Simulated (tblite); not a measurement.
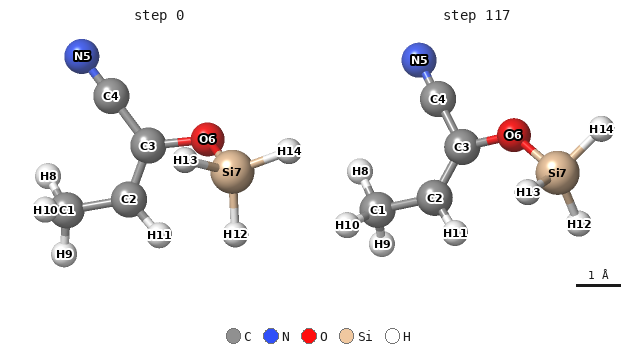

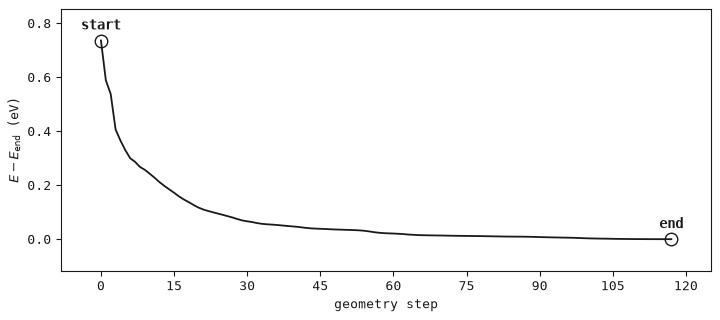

First and last geometry of a relaxation of C4H7NOSi, with the history of the run. A ball-and-stick model, seen at a tilt.

The calculation used tblite, GFN2-xTB geometry optimisation, gas phase. 

Question: Read the history and describe the run.

Answer: It converged. The atom that moves furthest after the best rigid fit is H13 (0.97 Å). Largest moves by element: H 0.97 Å, N 0.76 Å, O 0.63 Å, C 0.44 Å, Si 0.17 Å. Some distances before and after: O6–Si7 1.759 → 1.629 Å, C3–O6 1.397 → 1.350 Å, Si7–H13 1.497 → 1.464 Å, C1–H10 1.120 → 1.090 Å. Among the angles between lasting bonds that change: C3–O6–Si7 115.0° → 133.1°, O6–Si7–H14 113.6° → 98.6°, C2–C3–O6 115.6° → 125.5°. Among other motions, groups turn about C3–O6 by about 55°, C1–C2 by about 35°. The energy falls by 0.736 eV in 117 geometry steps. Cost: 1 s on 1 thread of Intel(R) Xeon(R) Processor @ 2.70GHz, with other jobs on the host.

```tsv
step	E − E(0), eV
0	0.0000
1	-0.1471
2	-0.1982
3	-0.3293
4	-0.3707
5	-0.4063
6	-0.4362
7	-0.4495
8	-0.4683
9	-0.4790
10	-0.4935
16	-0.5774
21	-0.6261
27	-0.6558
33	-0.6791
38	-0.6867
44	-0.6968
49	-0.7006
55	-0.7072
61	-0.7160
66	-0.7213
72	-0.7233
78	-0.7247
83	-0.7263
89	-0.7277
94	-0.7298
100	-0.7330
106	-0.7350
111	-0.7358
117	-0.7361
```
